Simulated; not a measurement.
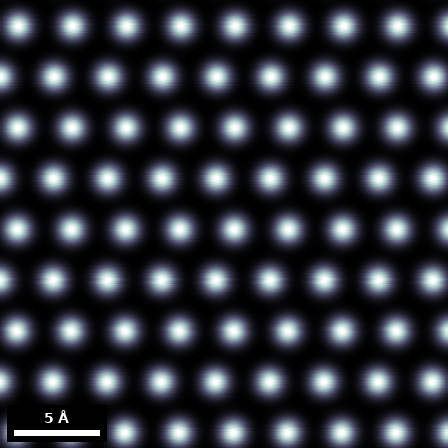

Dark-field STEM-like image of Nd (P6_3/mmc, No. 194). Simulated incoherent Z contrast: every atom adds Z^1.7 spread by a probe of 1.30 Å full width; channelling and multiple scattering are left out. The probe carries 15 % of its weight in a tail 2.5 times as wide. A slight drift was added. Structure used: the end point of a relaxation at fixed volume with DFT r2SCAN, scalar-relativistic, plane waves, PAW; the starting structure was generated, so it need not be a known form of this composition.

```xyz
2
Lattice="3.6674 0.0000 0.0000 -1.8337 3.1760 0.0000 0.0000 0.0000 5.9534" Properties=species:S:1:pos:R:3 pbc="T T T"
Nd    0.0000    2.1174    4.4650
Nd    1.8337    1.0587    1.4883
```

> Which beam direction gives this image, [101], [001], [211] or [100]? (Directions equivalent by symmetry count as one.)

[100]. The projected cells are 3.12 × 3.54 Å, 116° for [101]; 3.67 × 3.67 Å, 120° for [001]; 2.84 × 2.84 Å, 100° for [211]; 3.18 × 5.95 Å, 90° for [100], and the image repeats as the [100] one does.

Cost: the r2SCAN fixed-volume relaxation behind this (2 atoms in its input) took 3 min of wall time on 2 threads (processor not recorded). The program was a development build.
